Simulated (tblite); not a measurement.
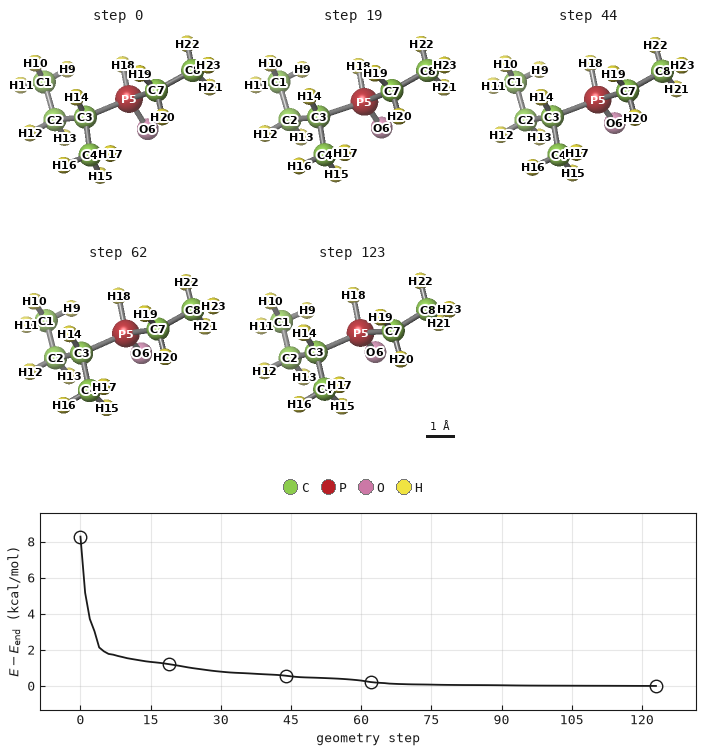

Frames of a relaxation of C6H15OP, marked on the history of the run. A ball-and-stick model, seen at a tilt.

The calculation used GFN2-xTB geometry optimisation, gas phase in tblite. 

What happens along the run?

Answer. The atom that moves furthest after the best rigid fit is H18 (0.65 Å). Largest moves by element: H 0.65 Å, O 0.61 Å, P 0.22 Å, C 0.20 Å. Some distances before and after: P5–O6 1.515 → 1.464 Å, C2–C3 1.555 → 1.526 Å, P5–C7 1.817 → 1.837 Å, C1–H11 1.106 → 1.088 Å. Among the angles between lasting bonds that change: C7–P5–H18 108.1° → 100.9°, C3–P5–H18 110.0° → 104.7°, C3–P5–C7 102.5° → 107.8°. Groups turn about C3–P5 by about 20°. Over 123 geometry steps the energy falls by 8.28 kcal/mol. From step 0 to 19: H18 moves most (0.19 Å), energy −7.07 kcal/mol. From step 19 to 44: H18 moves most (0.25 Å), energy −0.64 kcal/mol. From step 44 to 62: O6 moves most (0.30 Å), energy −0.35 kcal/mol. From step 62 to 123: H22 moves most (0.20 Å), energy −0.22 kcal/mol.

| step | E − E(0), kcal/mol |
| --- | --- |
| 0 | 0.00 |
| 1 | -3.11 |
| 2 | -4.56 |
| 3 | -5.25 |
| 4 | -6.14 |
| 5 | -6.36 |
| 6 | -6.50 |
| 7 | -6.54 |
| 8 | -6.62 |
| 9 | -6.68 |
| 10 | -6.74 |
| 16 | -6.97 |
| 22 | -7.20 |
| 28 | -7.43 |
| 34 | -7.56 |
| 40 | -7.64 |
| 46 | -7.77 |
| 52 | -7.84 |
| 58 | -7.93 |
| 64 | -8.10 |
| 69 | -8.18 |
| 75 | -8.20 |
| 81 | -8.23 |
| 87 | -8.23 |
| 93 | -8.25 |
| 99 | -8.26 |
| 105 | -8.26 |
| 111 | -8.27 |
| 117 | -8.27 |
| 123 | -8.28 |

Cost: the GFN2-xTB geometry optimisation behind this (23 atoms in its input) needed 0.79 s on one thread of Arm Neoverse V2, with a peak memory of 0.18 GiB. The host was shared, so the time is rough.
